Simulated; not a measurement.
Molecular dynamics, with input and output: CH$_{9}$OPSi$_{2}$ (part 3 of 3)

Continued. System: CH$_{9}$OPSi$_{2}$, SMILES C[SiH](P)[SiH2]O. Method: RKS PBE-D4/STO-3G. It belongs to a series of runs on one base structure; here: dynamics from the last frame of an earlier run.

Geometry of the input (Å):
```
C  -1.7848  0.8698  -0.3234
Si -0.3775  -0.3694  -0.3112
P  -0.3968  -1.8166  1.3867
Si 1.6808  0.5954  -0.4883
O  2.0784  1.7676  0.7602
H  -2.6711  0.5103  -0.8594
H  -2.0666  1.2186  0.6938
H  -1.4380  1.7728  -0.8530
H  -0.5246  -1.0981  -1.4827
H  0.7331  -2.5529  0.9891
H  -1.2677  -2.5773  0.6124
H  2.6771  -0.4613  -0.5489
H  1.7724  1.3363  -1.7337
H  2.1849  1.1563  1.5985
```

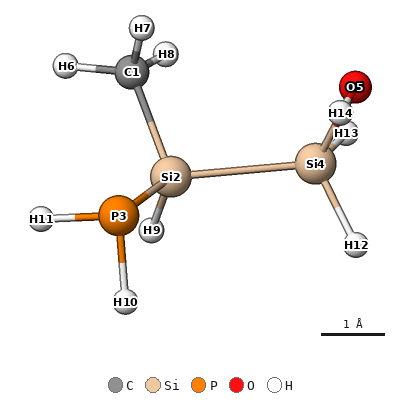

**Figure 1.** The geometry at step 74 of the log (ball-and-stick view, seen at a tilt; atoms are numbered from 1 in the order of the input).

Trajectory as extended XYZ, continued:
```
14
Properties=species:S:1:pos:R:3:forces:R:3 step=45 time_fs=22.5 energy=-27929.18248 temperature=295.5
C    -1.7094    0.8795   -0.2934    0.3141   0.0672   0.9631
Si   -0.3320   -0.4099   -0.3799   -0.6064  -0.9355  -0.2117
P    -0.4070   -1.8106    1.4099    0.9448   1.1817  -0.0487
Si    1.6252    0.6348   -0.4670    1.2867   0.0014  -1.1691
O     2.0691    1.7471    0.7670    0.0262   0.5998   0.3221
H    -2.6534    0.4050   -0.5722   -0.5401   0.2055   0.0813
H    -1.7832    1.3742    0.7049   -0.1927  -0.8078  -0.1447
H    -1.5236    1.7361   -0.9315    0.1105   0.2689  -1.0273
H    -0.4208   -1.1584   -1.6961   -0.1489   0.5211   0.9978
H     0.5103   -2.6824    0.7478   -0.4617  -0.2506   0.0630
H    -1.5742   -2.4760    1.0353   -0.3867  -0.5819  -0.5797
H     2.6797   -0.4052   -0.5574   -0.2319   0.2241  -0.0627
H     1.6895    1.4307   -1.7322   -0.0543  -0.3715   0.7483
H     2.3191    1.1371    1.5597   -0.0597  -0.1224   0.0684
14
Properties=species:S:1:pos:R:3:forces:R:3 step=48 time_fs=24.0 energy=-27929.25217 temperature=340.0
C    -1.7057    0.8727   -0.2883    0.3291   0.1561  -0.1010
Si   -0.3398   -0.4155   -0.3838    0.0052  -0.3718   0.8203
P    -0.4058   -1.8076    1.4097    0.6697   1.2585   0.0884
Si    1.6295    0.6367   -0.4688    0.9331   0.0447  -0.8608
O     2.0698    1.7509    0.7724   -0.0804   0.6119   0.0208
H    -2.6614    0.3917   -0.5488   -0.2443   0.4958   0.0986
H    -1.7492    1.3833    0.6793   -0.3239  -0.5113   0.6618
H    -1.4858    1.7278   -0.9418   -0.2102  -0.2241  -0.7954
H    -0.4256   -1.1190   -1.6587   -0.2379  -0.1227  -0.0382
H     0.4548   -2.7279    0.7727   -0.0597  -0.3370  -0.1675
H    -1.5685   -2.4518    1.0094   -0.6462  -0.5971  -0.4643
H     2.6917   -0.3812   -0.5747   -0.1234   0.0672  -0.0533
H     1.6786    1.4333   -1.7178   -0.0265  -0.2137   0.4998
H     2.3133    1.1364    1.5568    0.0154  -0.2566   0.2907
14
Properties=species:S:1:pos:R:3:forces:R:3 step=52 time_fs=26.0 energy=-27929.21462 temperature=316.4
C    -1.6999    0.8642   -0.2821    0.1973   0.4499  -1.1648
Si   -0.3500   -0.4233   -0.3878    0.7933   0.3966   2.2994
P    -0.4037   -1.8023    1.4095   -0.2191   0.6431  -0.1620
Si    1.6364    0.6393   -0.4722    0.3790  -0.0665  -0.1082
O     2.0707    1.7571    0.7797   -0.0770   0.2864   0.0678
H    -2.6790    0.3911   -0.5145    0.1559   0.6918   0.0798
H    -1.7146    1.3798    0.6684   -0.3306  -0.1101   1.0872
H    -1.4437    1.7071   -0.9797   -0.6297  -0.8264  -0.1082
H    -0.4404   -1.0737   -1.6154   -0.3497  -1.0297  -1.6072
H     0.3796   -2.7993    0.8001    0.2852  -0.2074  -0.2845
H    -1.5806   -2.4378    0.9609   -0.2881  -0.1600  -0.0169
H     2.7043   -0.3477   -0.5995    0.0945  -0.1919  -0.0531
H     1.6633    1.4311   -1.6843    0.0114   0.2187  -0.1764
H     2.3057    1.1275    1.5620   -0.0223  -0.0945   0.1469
14
Properties=species:S:1:pos:R:3:forces:R:3 step=55 time_fs=27.5 energy=-27929.19935 temperature=306.6
C    -1.6951    0.8587   -0.2796    0.0837   0.7406  -0.7683
Si   -0.3570   -0.4289   -0.3889    1.2384   0.3720   2.3121
P    -0.4022   -1.7977    1.4093   -0.8204  -0.1879  -0.5635
Si    1.6419    0.6412   -0.4749    0.0516  -0.1834   0.3914
O     2.0712    1.7622    0.7853   -0.0266  -0.0964   0.2635
H    -2.6895    0.4074   -0.4867    0.1989   0.5733  -0.0007
H    -1.6969    1.3732    0.6858   -0.2378  -0.1293   0.4763
H    -1.4268    1.6727   -1.0126   -0.7441  -0.7438   0.2315
H    -0.4598   -1.0628   -1.6185   -0.3419  -1.1184  -1.7399
H     0.3294   -2.8581    0.8139    0.3191   0.1635  -0.1876
H    -1.5978   -2.4323    0.9231    0.1489   0.2475   0.3855
H     2.7155   -0.3267   -0.6195    0.1981  -0.3127  -0.0490
H     1.6521    1.4340   -1.6620    0.0255   0.5145  -0.6306
H     2.2996    1.1182    1.5699   -0.0936   0.1605  -0.1207
14
Properties=species:S:1:pos:R:3:forces:R:3 step=58 time_fs=29.0 energy=-27929.22162 temperature=320.4
C    -1.6901    0.8545   -0.2785   -0.0499   0.7899   0.2638
Si   -0.3631   -0.4343   -0.3883    1.4812  -0.2363   1.1378
P    -0.4013   -1.7933    1.4086   -1.1396  -0.9726  -0.8919
Si    1.6474    0.6430   -0.4773   -0.1132  -0.1592   0.5050
O     2.0717    1.7673    0.7913   -0.0274  -0.3773   0.2910
H    -2.6960    0.4357   -0.4590    0.0315   0.2743  -0.0994
H    -1.6842    1.3636    0.7130   -0.1100  -0.2191  -0.4028
H    -1.4256    1.6230   -1.0411   -0.6272  -0.1837   0.2269
H    -0.4865   -1.0750   -1.6571   -0.2116  -0.6000  -0.7100
H     0.2860   -2.9132    0.8238    0.2690   0.6190  -0.0364
H    -1.6121   -2.4218    0.8934    0.4060   0.5106   0.6836
H     2.7308   -0.3123   -0.6404    0.1735  -0.3029  -0.0276
H     1.6414    1.4475   -1.6526    0.0305   0.5605  -0.7096
H     2.2915    1.1121    1.5754   -0.1128   0.2969  -0.2304
14
Properties=species:S:1:pos:R:3:forces:R:3 step=61 time_fs=30.5 energy=-27929.17558 temperature=290.8
C    -1.6853    0.8517   -0.2768   -0.2724   0.4541   1.1296
Si   -0.3680   -0.4398   -0.3869    1.5671  -0.9119  -0.2914
P    -0.4012   -1.7896    1.4074   -1.1746  -1.4251  -0.9781
Si    1.6529    0.6447   -0.4793   -0.1359   0.0655   0.1875
O     2.0721    1.7718    0.7976   -0.1033  -0.4587   0.0442
H    -2.7018    0.4698   -0.4334   -0.1630  -0.0769  -0.1578
H    -1.6739    1.3497    0.7322    0.0268  -0.1106  -0.9041
H    -1.4376    1.5698   -1.0651   -0.3549   0.5676  -0.0302
H    -0.5176   -1.1000   -1.7107   -0.0221   0.0391   0.5657
H     0.2485   -2.9552    0.8327    0.2483   0.9460   0.0565
H    -1.6181   -2.4006    0.8782    0.3727   0.5623   0.8072
H     2.7496   -0.3042   -0.6620    0.0284  -0.1764   0.0148
H     1.6313    1.4725   -1.6578    0.0410   0.3059  -0.3643
H     2.2811    1.1121    1.5765   -0.0579   0.2191  -0.0796
14
Properties=species:S:1:pos:R:3:forces:R:3 step=64 time_fs=32.0 energy=-27929.07656 temperature=227.5
C    -1.6809    0.8496   -0.2733   -0.5875   0.0151   1.1271
Si   -0.3718   -0.4460   -0.3856    1.5805  -1.2927  -1.2786
P    -0.4018   -1.7868    1.4055   -0.9644  -1.4098  -0.7693
Si    1.6583    0.6464   -0.4812   -0.1045   0.3771  -0.2973
O     2.0724    1.7758    0.8039   -0.2119  -0.4034  -0.3530
H    -2.7109    0.5024   -0.4110   -0.1791  -0.3550  -0.1453
H    -1.6631    1.3338    0.7330    0.1508   0.2546  -0.7578
H    -1.4573    1.5282   -1.0895   -0.1101   1.0231  -0.1370
H    -0.5492   -1.1245   -1.7528    0.1460   0.4565   1.3993
H     0.2164   -2.9773    0.8427    0.2983   1.0083   0.0333
H    -1.6165   -2.3676    0.8801    0.0495   0.4103   0.7466
H     2.7690   -0.2999   -0.6832   -0.1604  -0.0061   0.0681
H     1.6222    1.5039   -1.6706    0.0637  -0.0855   0.1511
H     2.2696    1.1165    1.5760    0.0291   0.0074   0.2128
14
Properties=species:S:1:pos:R:3:forces:R:3 step=68 time_fs=34.0 energy=-27929.01073 temperature=185.3
C    -1.6769    0.8470   -0.2658   -1.0005  -0.2068  -0.3641
Si   -0.3748   -0.4559   -0.3855    1.5748  -1.2328  -1.6852
P    -0.4037   -1.7846    1.4021   -0.4620  -0.7195  -0.1292
Si    1.6653    0.6492   -0.4841   -0.1281   0.6676  -0.7028
O     2.0723    1.7802    0.8115   -0.2817  -0.4333  -0.6463
H    -2.7278    0.5336   -0.3857    0.1100  -0.5299  -0.0423
H    -1.6433    1.3234    0.7122    0.2593   0.8994   0.1549
H    -1.4872    1.5056   -1.1244    0.0069   0.7900   0.4005
H    -0.5862   -1.1419   -1.7622    0.2706   0.5728   1.6201
H     0.1841   -2.9744    0.8564    0.4428   0.6282  -0.1862
H    -1.6151   -2.3112    0.9066   -0.6346   0.0085   0.4680
H     2.7890   -0.2938   -0.7090   -0.3278   0.1541   0.1245
H     1.6122    1.5419   -1.6814    0.0981  -0.4718   0.6194
H     2.2552    1.1223    1.5830    0.0722  -0.1265   0.3688
14
Properties=species:S:1:pos:R:3:forces:R:3 step=71 time_fs=35.5 energy=-27929.05859 temperature=216.0
C    -1.6759    0.8446   -0.2607   -1.1400   0.0035  -1.2869
Si   -0.3757   -0.4643   -0.3868    1.5939  -0.7721  -1.3057
P    -0.4056   -1.7835    1.3995   -0.2154   0.0084   0.3977
Si    1.6705    0.6518   -0.4869   -0.2529   0.6971  -0.6518
O     2.0718    1.7828    0.8163   -0.2469  -0.6507  -0.5180
H    -2.7385    0.5442   -0.3680    0.3285  -0.5452   0.0589
H    -1.6222    1.3363    0.6979    0.2579   1.0616   0.5358
H    -1.5096    1.5090   -1.1419    0.0313   0.3524   0.8728
H    -0.6075   -1.1411   -1.7296    0.2595   0.3363   1.1339
H     0.1707   -2.9558    0.8624    0.5336   0.1120  -0.4335
H    -1.6282   -2.2678    0.9389   -0.9589  -0.2623   0.2720
H     2.7963   -0.2859   -0.7254   -0.3224   0.1668   0.1368
H     1.6071    1.5596   -1.6751    0.1118  -0.5219   0.6400
H     2.2461    1.1240    1.5968    0.0200   0.0142   0.1479
14
Properties=species:S:1:pos:R:3:forces:R:3 step=74 time_fs=37.0 energy=-27929.16022 temperature=280.8
C    -1.6769    0.8423   -0.2577   -0.9655   0.5301  -1.0171
Si   -0.3754   -0.4734   -0.3892    1.6646   0.0345  -0.3410
P    -0.4076   -1.7825    1.3971   -0.3249   0.5080   0.7251
Si    1.6755    0.6550   -0.4902   -0.4626   0.5580  -0.2845
O     2.0710    1.7845    0.8204   -0.1953  -0.8847  -0.2917
H    -2.7424    0.5431   -0.3490    0.3558  -0.5071   0.1484
H    -1.5958    1.3711    0.6937    0.1366   0.6469   0.1282
H    -1.5314    1.5202   -1.1412    0.0687   0.0559   0.9318
H    -0.6234   -1.1335   -1.6734    0.1295  -0.1809   0.0974
H     0.1685   -2.9346    0.8591    0.5043  -0.3350  -0.6277
H    -1.6611   -2.2297    0.9773   -0.7690  -0.3672   0.2076
H     2.7968   -0.2745   -0.7389   -0.2001   0.0841   0.1193
H     1.6044    1.5664   -1.6556    0.1055  -0.3424   0.3659
H     2.2374    1.1260    1.6137   -0.0476   0.1998  -0.1615
14
Properties=species:S:1:pos:R:3:forces:R:3 step=77 time_fs=38.5 energy=-27929.19214 temperature=301.3
C    -1.6796    0.8409   -0.2565   -0.4819   1.0445   0.0156
Si   -0.3737   -0.4824   -0.3918    1.7575   1.0304   0.8921
P    -0.4098   -1.7811    1.3952   -0.6585   0.5292   0.7800
Si    1.6801    0.6586   -0.4937   -0.7041   0.2892   0.3055
O     2.0699    1.7850    0.8241   -0.1846  -0.9537  -0.2284
H    -2.7389    0.5311   -0.3269    0.1868  -0.4353   0.2074
H    -1.5666    1.4193    0.6919   -0.0824  -0.0931  -0.5432
H    -1.5516    1.5330   -1.1213    0.1053   0.0081   0.5003
H    -0.6366   -1.1300   -1.6156   -0.0918  -0.8337  -1.1812
H     0.1769   -2.9201    0.8426    0.2769  -0.4463  -0.6370
H    -1.7098   -2.1993    1.0203   -0.1218  -0.3276   0.2260
H     2.7931   -0.2614   -0.7499   -0.0046  -0.0579   0.0812
H     1.6039    1.5661   -1.6285    0.0775   0.0130  -0.1180
H     2.2278    1.1321    1.6273   -0.0743   0.2332  -0.3003
14
Properties=species:S:1:pos:R:3:forces:R:3 step=80 time_fs=40.0 energy=-27929.14785 temperature=273.5
C    -1.6832    0.8413   -0.2552    0.0779   1.1631   0.9123
Si   -0.3708   -0.4906   -0.3937    1.6996   1.7449   1.5092
P    -0.4125   -1.7794    1.3938   -0.8721   0.1513   0.6644
Si    1.6841    0.6624   -0.4969   -0.8986  -0.0024   0.8848
O     2.0685    1.7843    0.8274   -0.2251  -0.8069  -0.4200
H    -2.7316    0.5098   -0.3004   -0.0211  -0.3155   0.2289
H    -1.5392    1.4657    0.6792   -0.2890  -0.6889  -0.7802
H    -1.5697    1.5463   -1.0911    0.1004   0.1229  -0.2088
H    -0.6517   -1.1440   -1.5822   -0.2260  -1.1657  -1.8334
H     0.1910   -2.9147    0.8128   -0.1115  -0.2000  -0.4320
H    -1.7610   -2.1759    1.0681    0.5928  -0.2519   0.2055
H     2.7893   -0.2495   -0.7591    0.1816  -0.1913   0.0421
H     1.6051    1.5662   -1.6040    0.0395   0.3818  -0.5976
H     2.2166    1.1429    1.6350   -0.0483   0.0585  -0.1751
14
Properties=species:S:1:pos:R:3:forces:R:3 step=84 time_fs=42.0 energy=-27929.15192 temperature=275.7
C    -1.6877    0.8451   -0.2511    0.4999   0.7110   0.8781
Si   -0.3648   -0.4996   -0.3947    1.1401   1.6696   0.5149
P    -0.4170   -1.7770    1.3927   -0.6932  -0.4410   0.5060
Si    1.6885    0.6675   -0.5002   -0.9733  -0.1575   1.1067
O     2.0662    1.7817    0.8309   -0.2921  -0.4747  -0.8084
H    -2.7223    0.4718   -0.2575   -0.0561  -0.0386   0.1934
H    -1.5124    1.5047    0.6388   -0.3657  -0.8017  -0.1068
H    -1.5909    1.5681   -1.0598   -0.0313   0.0662  -0.8655
H    -0.6784   -1.1990   -1.5945    0.0092  -0.5680  -0.8801
H     0.2045   -2.9124    0.7599   -0.6204   0.2684  -0.0121
H    -1.8083   -2.1530    1.1381    1.0957  -0.2139   0.0390
H     2.7904   -0.2401   -0.7700    0.2646  -0.2326   0.0261
H     1.6079    1.5791   -1.5915    0.0136   0.4938  -0.7463
H     2.2003    1.1580    1.6406    0.0088  -0.2811   0.1549
14
Properties=species:S:1:pos:R:3:forces:R:3 step=87 time_fs=43.5 energy=-27929.14051 temperature=268.2
C    -1.6901    0.8494   -0.2462    0.5004   0.1952  -0.1114
Si   -0.3593   -0.5047   -0.3948    0.5587   1.2465  -0.6801
P    -0.4210   -1.7755    1.3923   -0.2426  -0.6286   0.5007
Si    1.6908    0.6712   -0.5017   -0.8774  -0.0507   0.7390
O     2.0640    1.7789    0.8323   -0.2874  -0.3708  -0.8340
H    -2.7167    0.4417   -0.2205    0.0906   0.2177   0.1178
H    -1.5011    1.5144    0.6046   -0.2361  -0.3803   0.8272
H    -1.6073    1.5858   -1.0560   -0.1917  -0.3330  -0.7801
H    -0.6987   -1.2558   -1.6280    0.3247   0.2087   0.2996
H     0.2004   -2.9053    0.7190   -0.8265   0.4308   0.2437
H    -1.8177   -2.1414    1.1919    0.9891  -0.2534  -0.1561
H     2.7976   -0.2387   -0.7774    0.1645  -0.1324   0.0522
H     1.6105    1.6007   -1.6002    0.0250   0.1998  -0.3954
H     2.1881    1.1633    1.6477    0.0089  -0.3494   0.1769
14
Properties=species:S:1:pos:R:3:forces:R:3 step=90 time_fs=45.0 energy=-27929.07472 temperature=226.3
C    -1.6916    0.8542   -0.2415    0.4382  -0.1788  -1.0658
Si   -0.3533   -0.5089   -0.3955    0.0720   0.9599  -1.4523
P    -0.4251   -1.7745    1.3923    0.3941  -0.5009   0.6143
Si    1.6926    0.6749   -0.5026   -0.7064   0.0959   0.1702
O     2.0615    1.7756    0.8326   -0.2325  -0.4474  -0.5412
H    -2.7091    0.4162   -0.1810    0.1978   0.4071   0.0150
H    -1.4949    1.5160    0.5876   -0.0658   0.0497   1.4161
H    -1.6278    1.5963   -1.0685   -0.3086  -0.7738  -0.3606
H    -0.7121   -1.3084   -1.6558    0.5468   0.7857   1.0827
H     0.1787   -2.8893    0.6831   -0.8259   0.3326   0.3592
H    -1.8064   -2.1353    1.2423    0.4917  -0.3393  -0.3575
H     2.8082   -0.2400   -0.7837   -0.0155   0.0274   0.0971
H     1.6136    1.6264   -1.6171    0.0447  -0.2172   0.1007
H     2.1761    1.1614    1.6581   -0.0307  -0.2010  -0.0779
14
Properties=species:S:1:pos:R:3:forces:R:3 step=93 time_fs=46.5 energy=-27929.04604 temperature=207.9
C    -1.6922    0.8587   -0.2385    0.5482  -0.1657  -1.0767
Si   -0.3473   -0.5124   -0.3972   -0.2543   0.9226  -1.6637
P    -0.4290   -1.7738    1.3927    1.0467  -0.1170   0.8218
Si    1.6937    0.6786   -0.5034   -0.5399   0.1502  -0.3038
O     2.0586    1.7717    0.8322   -0.1743  -0.5480  -0.1795
H    -2.6976    0.3992   -0.1411    0.1429   0.4465  -0.0865
H    -1.4903    1.5178    0.5996   -0.0236   0.0015   1.0642
H    -1.6548    1.5906   -1.0888   -0.3232  -0.9251   0.0522
H    -0.7140   -1.3447   -1.6611    0.6238   1.0426   1.3350
H     0.1396   -2.8665    0.6546   -0.6287  -0.0085   0.3046
H    -1.7849   -2.1366    1.2851   -0.2207  -0.4252  -0.5115
H     2.8185   -0.2408   -0.7880   -0.1829   0.1686   0.1371
H     1.6176    1.6476   -1.6321    0.0534  -0.5322   0.4741
H     2.1634    1.1552    1.6668   -0.0673  -0.0103  -0.3671
14
Properties=species:S:1:pos:R:3:forces:R:3 step=97 time_fs=48.5 energy=-27929.10764 temperature=247.3
C    -1.6915    0.8642   -0.2372    0.8463  -0.0787   0.1436
Si   -0.3395   -0.5158   -0.4015   -0.4246   1.2948  -1.1368
P    -0.4329   -1.7729    1.3942    1.4002   0.4088   1.1121
Si    1.6946    0.6837   -0.5048   -0.4346   0.0181  -0.5205
O     2.0544    1.7654    0.8312   -0.1506  -0.4606  -0.0286
H    -2.6784    0.3908   -0.0911   -0.1015   0.2798  -0.1758
H    -1.4855    1.5182    0.6461   -0.1004  -0.4642  -0.2864
H    -1.7011    1.5537   -1.1140   -0.2051  -0.5161   0.1994
H    -0.6962   -1.3589   -1.6252    0.5000   0.8659   0.8978
H     0.0679   -2.8384    0.6259   -0.1886  -0.6211   0.0462
H    -1.7655   -2.1523    1.3250   -0.8496  -0.3695  -0.5765
H     2.8260   -0.2362   -0.7890   -0.2666   0.2294   0.1511
H     1.6247    1.6580   -1.6363    0.0355  -0.6047   0.5602
H     2.1442    1.1466    1.6662   -0.0605   0.0181  -0.3857
14
Properties=species:S:1:pos:R:3:forces:R:3 step=100 time_fs=50.0 energy=-27929.15108 temperature=274.9
C    -1.6892    0.8682   -0.2362    0.8736  -0.4818   1.0085
Si   -0.3341   -0.5173   -0.4057   -0.3415   1.9251  -0.1555
P    -0.4348   -1.7719    1.3961    1.0477   0.3900   1.1434
Si    1.6949    0.6876   -0.5063   -0.4748  -0.2243  -0.3377
O     2.0510    1.7599    0.8304   -0.1666  -0.2157  -0.1914
H    -2.6658    0.3919   -0.0577   -0.2227   0.0940  -0.2061
H    -1.4841    1.5083    0.6772   -0.0754  -0.5033  -1.0005
H    -1.7412    1.5123   -1.1284   -0.0746   0.0431   0.0251
H    -0.6701   -1.3479   -1.5754    0.2360   0.3128  -0.0032
H     0.0083   -2.8313    0.6062    0.0982  -0.8709  -0.0773
H    -1.7703   -2.1732    1.3406   -0.6871  -0.0990  -0.5230
H     2.8252   -0.2271   -0.7860   -0.1940   0.1554   0.1245
H     1.6309    1.6511   -1.6258    0.0030  -0.3779   0.2942
H     2.1284    1.1404    1.6563   -0.0218  -0.1477  -0.1009
14
Properties=species:S:1:pos:R:3:forces:R:3 step=103 time_fs=51.5 energy=-27929.11391 temperature=251.0
C    -1.6854    0.8712   -0.2335    0.5896  -1.1817   1.1152
Si   -0.3289   -0.5172   -0.4101   -0.1343   2.7195   1.1052
P    -0.4359   -1.7707    1.3989    0.4225  -0.1385   0.8645
Si    1.6948    0.6913   -0.5080   -0.5958  -0.5520   0.0444
O     2.0474    1.7541    0.8294   -0.1767   0.0291  -0.3377
H    -2.6578    0.3951   -0.0288   -0.1863  -0.0571  -0.2224
H    -1.4840    1.4883    0.6879    0.0752  -0.1121  -1.0413
H    -1.7830    1.4716   -1.1421    0.0654   0.4664  -0.0734
H    -0.6391   -1.3305   -1.5261   -0.1061  -0.4764  -1.1796
H    -0.0494   -2.8424    0.5853    0.2472  -0.7119   0.0456
H    -1.7893   -2.1961    1.3451   -0.1458   0.2979  -0.4164
H     2.8203   -0.2149   -0.7804   -0.0325   0.0026   0.0740
H     1.6372    1.6362   -1.6093   -0.0363   0.0194  -0.1699
H     2.1120    1.1310    1.6443    0.0138  -0.3052   0.1919
```

The PBE-D4/STO-3G dynamics run behind this (14 atoms in its input) took 9.5 min on one thread of Intel Xeon Platinum 8259CL (Skylake/Cascade Lake), with a peak memory of 0.12 GiB. Command: `dft run input.yaml --threads 1 --pin off --max-ram 2048MiB --backend cpu --events-out ev --progress --plain --runs-dir out`. The host was shared with other jobs. The program was a development build.
